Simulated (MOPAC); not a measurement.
# Geometry relaxation, with input and output: SiCl₂ (charge +1)

SiCl₂, charge +1, multiplicity 2, computed with MNDO, unrestricted (MOPAC 23.2.5).

The geometry was optimised with MNDO.

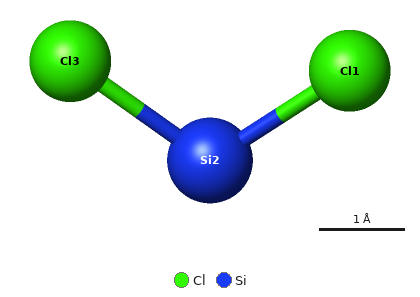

**Figure 1.** The starting structure (ball-and-stick view, seen at a tilt; atoms are numbered from 1 in the order of the input). Bond lengths as drawn: Cl–Si 2.09 Å.

Input file (run.mop)
```
GNORM=0.05 CYCLES=300 DISP CHARGE=1 MNDO AUX(PRECISION=6) THREADS=1


Cl     0.274440 1     1.655209 1     0.349314 1
Si    -0.739084 1    -0.006225 1    -0.406868 1
Cl     0.452149 1    -1.652908 1     0.071963 1
```

Launched with:
```bash
mopac run.mop
```

The program's output
```
MOPAC v23.2.5
MNDO CALCULATION RESULTS

 *  MNDO       - The MNDO Hamiltonian to be used
 *
 *
 *
 *                 CHARGE ON SYSTEM = +1
 *
 *
 *
 *  THREADS=1  - MULTI-THREADING NOT USED
 *  CYCLES=    - DO A MAXIMUM OF 300 STEPS
 *  GNORM      - EXIT WHEN GRADIENT NORM DROPS BELOW 0.050
 *  AUX        - OUTPUT AUXILIARY INFORMATION
 *  DISP       - PRINT DISPERSION AND HYDROGEN BOND ENERGIES
GNORM=0.05 CYCLES=300 DISP CHARGE=1 MNDO AUX(PRECISION=6) THREADS=1

   ATOM   CHEMICAL          X               Y               Z
  NUMBER   SYMBOL      (ANGSTROMS)     (ANGSTROMS)     (ANGSTROMS)

     1      Cl          0.27444000  *   1.65520900  *   0.34931400  *
     2      Si         -0.73908400  *  -0.00622500  *  -0.40686800  *
     3      Cl          0.45214900  *  -1.65290800  *   0.07196300  *

          CARTESIAN COORDINATES

    NO.       ATOM           X           Y           Z

     1        Cl          0.2744      1.6552      0.3493
     2        Si         -0.7391     -0.0062     -0.4069
     3        Cl          0.4521     -1.6529      0.0720

           Empirical Formula: Cl2 Si  =     3 atoms

      MOLECULAR POINT GROUP   :   C2v

          UHF CALCULATION, NO. OF ALPHA ELECTRONS =    9
                           NO. OF BETA  ELECTRONS =    8

          Geometry optimization using EF

          DIAGONAL MATRIX USED AS START HESSIAN
```

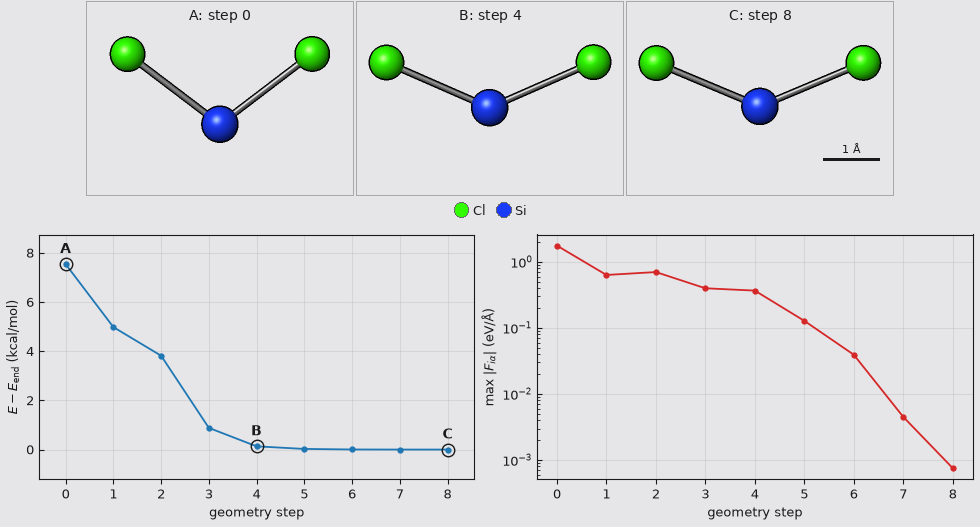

**Figure 2.** Frames of the relaxation (ball-and-stick view, seen at a tilt) above the curves, on which the letters mark them (steps are counted from 0).

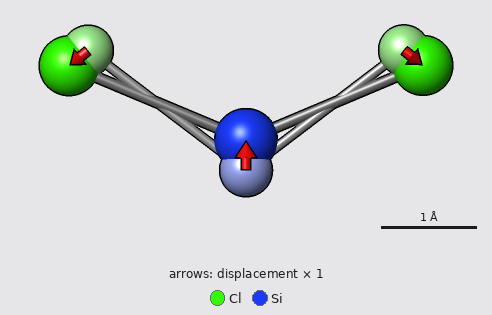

**Figure 3.** Start (faint) and end (solid) with the displacements as red arrows, at true length (ball-and-stick view, seen at a tilt). The two geometries are laid on each other by the best rigid fit. The atom that moves furthest after the best rigid fit is Si2 (0.32 Å). By element the largest moves are Si 0.32 Å, Cl 0.26 Å. Distances before and after: Cl1–Si2 2.088 → 2.020 Å. Among the angles that change: Cl1–Si2–Cl3 105.5° → 134.4°. Over 8 geometry steps the energy falls by 7.54 kcal/mol. Largest force component: 1.8 eV/Å at the start, 0.00076 eV/Å at the end. (Atoms are counted from 1 in the order of the input.)

```
 CYCLE:     1 TIME:   0.000 TIME LEFT:  2.00D  GRAD.:    58.558 HEAT:  175.2592
 CYCLE:     2 TIME:   0.004 TIME LEFT:  2.00D  GRAD.:    24.514 HEAT:  172.6993
 CYCLE:     3 TIME:   0.000 TIME LEFT:  2.00D  GRAD.:    22.266 HEAT:  171.5352
 CYCLE:     4 TIME:   0.000 TIME LEFT:  2.00D  GRAD.:    12.406 HEAT:  168.6001
 CYCLE:     5 TIME:   0.004 TIME LEFT:  2.00D  GRAD.:    12.993 HEAT:  167.8490
 CYCLE:     6 TIME:   0.000 TIME LEFT:  2.00D  GRAD.:     4.972 HEAT:  167.7438
 CYCLE:     7 TIME:   0.000 TIME LEFT:  2.00D  GRAD.:     1.414 HEAT:  167.7214
 CYCLE:     8 TIME:   0.000 TIME LEFT:  2.00D  GRAD.:     0.146 HEAT:  167.7183
 CYCLE:     9 TIME:   0.004 TIME LEFT:  2.00D  GRAD.:     0.028 HEAT:  167.7183

     GRADIENT =  0.02767 IS LESS THAN CUTOFF =  0.05000

 -------------------------------------------------------------------------------
 GNORM=0.05 CYCLES=300 DISP CHARGE=1 MNDO AUX(PRECISION=6) THREADS=1

     GEOMETRY OPTIMISED USING EIGENVECTOR FOLLOWING (EF).
     SCF FIELD WAS ACHIEVED

                              MNDO CALCULATION

          FINAL HEAT OF FORMATION =        167.71826 KCAL/MOL =     701.73321 KJ/MOL

          TOTAL ENERGY            =     -18195.14789 KCAL/MOL = ELECTRONIC ENERGY + CORE-CORE REPULSION
          ENERGY OF ATOMS         =      18362.86615 KCAL/MOL
                              SUM =        167.71826 KCAL/MOL
          DISPERSION ENERGY       =          0.00000 KCAL/MOL
                              SUM =        167.71826 KCAL/MOL = FINAL HEAT OF FORMATION

          TOTAL ENERGY            =       -789.01629 EV
          ELECTRONIC ENERGY       =      -1320.73644 EV
          CORE-CORE REPULSION     =        531.72015 EV
          COSMO AREA              =        111.26 SQUARE ANGSTROMS
          COSMO VOLUME            =         99.66 CUBIC ANGSTROMS

          GRADIENT NORM           =          0.02767          =       0.01597 PER ATOM
          IONIZATION POTENTIAL    =         16.433862 EV
          ALPHA SOMO LUMO (EV)    =        -16.434 -7.778
          BETA  SOMO LUMO (EV)    =        -18.760 -8.645
          NO. OF ALPHA ELECTRONS  =          9
          NO. OF BETA  ELECTRONS  =          8
          MOLECULAR WEIGHT        =         98.9915         POINT GROUP:  C2v

          MOLECULAR DIMENSIONS (Angstroms)

            Atom       Atom       Distance
           Cl     3   Cl     1     3.72527
           Si     2   Cl     1     0.78221
           Cl     1   Cl     3     0.00000

          SCF CALCULATIONS        =         10

          WALL-CLOCK TIME         =      0.020 SECONDS
          COMPUTATION TIME        =      0.020 SECONDS

   ATOM   CHEMICAL          X               Y               Z
  NUMBER   SYMBOL      (ANGSTROMS)     (ANGSTROMS)     (ANGSTROMS)

     1      Cl          0.13422664  *   1.85378264  *   0.29349467  *
     2      Si         -0.44846233  *  -0.00434321  *  -0.24408098  *
     3      Cl          0.33369443  *  -1.85315653  *  -0.01710632  *

                             CARTESIAN COORDINATES

   1   Cl        0.134226637     1.853782640     0.293494668
   2   Si       -0.448462325    -0.004343210    -0.244080980
   3   Cl        0.333694434    -1.853156528    -0.017106315

           Empirical Formula: Cl2 Si  =     3 atoms

      MOLECULAR POINT GROUP   :   C2v

          ALPHA EIGENVALUES
 -32.57608 -31.52267 -25.15910 -21.49452 -19.49725 -19.46526 -18.91285 -18.89581
 -16.43386  -7.77840  -6.97436  -6.44454

           BETA EIGENVALUES
 -31.96434 -30.96368 -24.22970 -20.66578 -19.31206 -19.18995 -18.77382 -18.75965
  -8.64461  -7.21697  -6.58769  -5.18975

              NET ATOMIC CHARGES AND DIPOLE CONTRIBUTIONS

  ATOM NO.   TYPE          CHARGE      No. of ELECS.   s-Pop       p-Pop
    1         Cl          -0.273358        7.2734     1.98934     5.28401
    2         Si           1.546720        2.4533     1.45740     0.99588
    3         Cl          -0.273363        7.2734     1.98935     5.28402
 DIPOLE           X         Y         Z       TOTAL
 POINT-CHG.    -4.140    -0.028    -2.319     4.745
 HYBRID         0.723     0.005     0.405     0.829
 SUM           -3.417    -0.023    -1.914     3.917

          ATOMIC ORBITAL ELECTRON POPULATIONS

     Atom    s        px        py        pz
    1 Cl   1.98934   1.89809   1.48581   1.90011
    2 Si   1.45740   0.30420   0.50960   0.18207
    3 Cl   1.98935   1.85927   1.49075   1.93399

                    (SZ)    =    0.500000
                    (S**2)  =    0.761073

          ATOMIC ORBITAL SPIN POPULATIONS

    Atom   Total    s     px     py     pz
         Atomic
    1 Cl  0.2290  0.002  0.057  0.139  0.031
    2 Si  0.5420  0.374  0.175 -0.065  0.058
    3 Cl  0.2290  0.002  0.080  0.136  0.011

 *                    *
 * JOB ENDED NORMALLY *
 *                    *

 TOTAL JOB TIME:             0.02 SECONDS

 == MOPAC DONE ==
```

Trajectory as extended XYZ (Å, eV, eV/Å), 9 frames, from step=0 to step=8
```
3
Properties=species:S:1:pos:R:3:forces:R:3 step=0 energy=7.59996
Cl    0.2744    1.6552    0.3493   -0.8586  -0.4119  -0.5273
Si   -0.7391   -0.0062   -0.4069    1.7615   0.0115   0.9866
Cl    0.4521   -1.6529    0.0720   -0.9029   0.4004  -0.4594
3
Properties=species:S:1:pos:R:3:forces:R:3 step=1 energy=7.48895
Cl    0.2512    1.6345    0.3340   -0.2252   0.6336  -0.0539
Si   -0.6872   -0.0020   -0.3773    0.4977  -0.1697   0.2590
Cl    0.4292   -1.6359    0.0610   -0.2725  -0.4639  -0.2051
3
Properties=species:S:1:pos:R:3:forces:R:3 step=2 energy=7.43847
Cl    0.2379    1.6621    0.3297   -0.2030   0.5223  -0.0542
Si   -0.6556   -0.0094   -0.3605    0.2391   0.1787   0.1540
Cl    0.4144   -1.6569    0.0504   -0.0361  -0.7009  -0.0998
3
Properties=species:S:1:pos:R:3:forces:R:3 step=3 energy=7.31119
Cl    0.1859    1.7610    0.3119   -0.0246   0.3982   0.0315
Si   -0.5560    0.0001   -0.3038    0.1422  -0.2569   0.0502
Cl    0.3777   -1.7644    0.0176   -0.1176  -0.1413  -0.0817
3
Properties=species:S:1:pos:R:3:forces:R:3 step=4 energy=7.27862
Cl    0.1442    1.8574    0.2995   -0.1382  -0.3673  -0.1192
Si   -0.4692   -0.0090   -0.2562    0.2222   0.2175   0.1490
Cl    0.3422   -1.8526   -0.0123   -0.0840   0.1497  -0.0298
3
Properties=species:S:1:pos:R:3:forces:R:3 step=5 energy=7.27406
Cl    0.1413    1.8476    0.2967   -0.0300  -0.0381  -0.0212
Si   -0.4643   -0.0026   -0.2527    0.1038  -0.0900   0.0477
Cl    0.3407   -1.8485   -0.0126   -0.0738   0.1281  -0.0265
3
Properties=species:S:1:pos:R:3:forces:R:3 step=6 energy=7.27309
Cl    0.1376    1.8493    0.2949   -0.0049   0.0112  -0.0016
Si   -0.4558   -0.0036   -0.2481    0.0258  -0.0393   0.0099
Cl    0.3368   -1.8493   -0.0149   -0.0209   0.0281  -0.0083
3
Properties=species:S:1:pos:R:3:forces:R:3 step=7 energy=7.27295
Cl    0.1347    1.8531    0.2937    0.0000   0.0033   0.0003
Si   -0.4494   -0.0043   -0.2446    0.0018  -0.0045   0.0004
Cl    0.3341   -1.8525   -0.0168   -0.0018   0.0012  -0.0007
3
Properties=species:S:1:pos:R:3:forces:R:3 step=8 energy=7.27295
Cl    0.1342    1.8538    0.2935    0.0006   0.0001   0.0003
Si   -0.4485   -0.0043   -0.2441   -0.0008  -0.0002  -0.0005
Cl    0.3337   -1.8532   -0.0171    0.0002   0.0001   0.0003
```

Summary

```json
{"quantity": "outcome", "value": "converged"}
{"quantity": "total energy", "value": "−28.995814 hartree"}
{"quantity": "dispersion energy", "value": "0.000000 hartree"}
{"quantity": "heat of formation", "value": "167.72 kcal/mol"}
{"quantity": "basis functions", "value": "12"}
{"quantity": "largest force", "value": "0.001 eV/Å"}
{"quantity": "⟨S²⟩", "value": "0.761"}
{"quantity": "hardware", "value": "1 thread of Arm Neoverse N1, 54 GiB of memory available, shared host"}
{"quantity": "peak memory", "value": "0.072 GiB"}
```

Notes

MOPAC's energies along a path are heats of formation.
